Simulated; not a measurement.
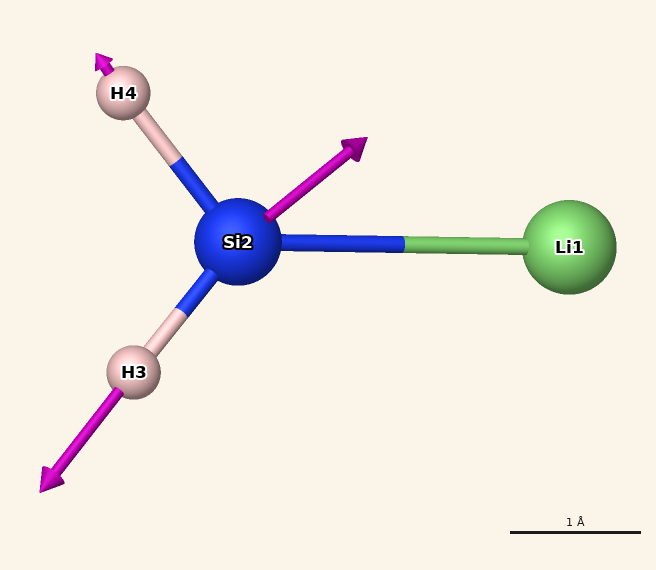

Arrows show the forces on the atoms, 0.3 Å of arrow for 1 eV/Å; forces under a tenth of the largest aren't drawn. Charge +1, singlet. Level of theory: r2SCAN-D4/def2-TZVPP.

Q: Along which bond is the force strongest?

A: Si2–H3, now 1.347 Å: the forces push its atoms apart, so a first step downhill lengthens it.

List the force components in the frame of the picture (x right, y up, z towards the viewer), in eV/Å.

| atom | Fx | Fy | Fz |
| --- | --- | --- | --- |
| Li1 | −0.19 | 0.00 | 0.09 |
| Si2 | 2.60 | 2.10 | −1.22 |
| H3 | −2.05 | −2.63 | 1.04 |
| H4 | −0.36 | 0.52 | 0.09 |

The r2SCAN-D4/def2-TZVPP run behind this (4 atoms in its input) took 1 s (wall time) on 4 threads (processor not recorded). The program was a development build.
